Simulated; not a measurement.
# BiSb: crystal structure

BiSb, hexagonal, space group P6₃/mmc (No. 194), a = 4.284 Å and c = 7.888 Å. Cell and atoms were relaxed with PBEsol.

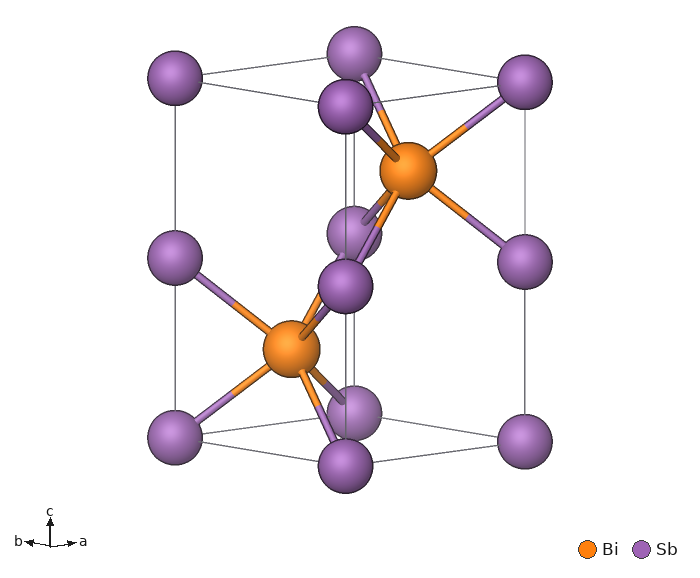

Thin lines mark the conventional cell.

Each Bi has six Sb neighbours, 3.16 Å away, at the corners of a trigonal prism. The BiSb₆ trigonal prisms share edges and corners with one another. Each Sb is bound to six Bi. The bonds link all atoms into one three-dimensional net.

The conventional cell holds 2 formula units in 125.4 Å³, which makes a density of 8.76 g/cm³. This arrangement was built for the calculation; it isn't taken from a measured crystal.

Cost of the run (cell relaxation, PBEsol, BiSb, 4 atoms, k-mesh 12×12×6, cutoff 420 eV): 93 s of wall time on 4 threads of Arm Neoverse N1, shared host.
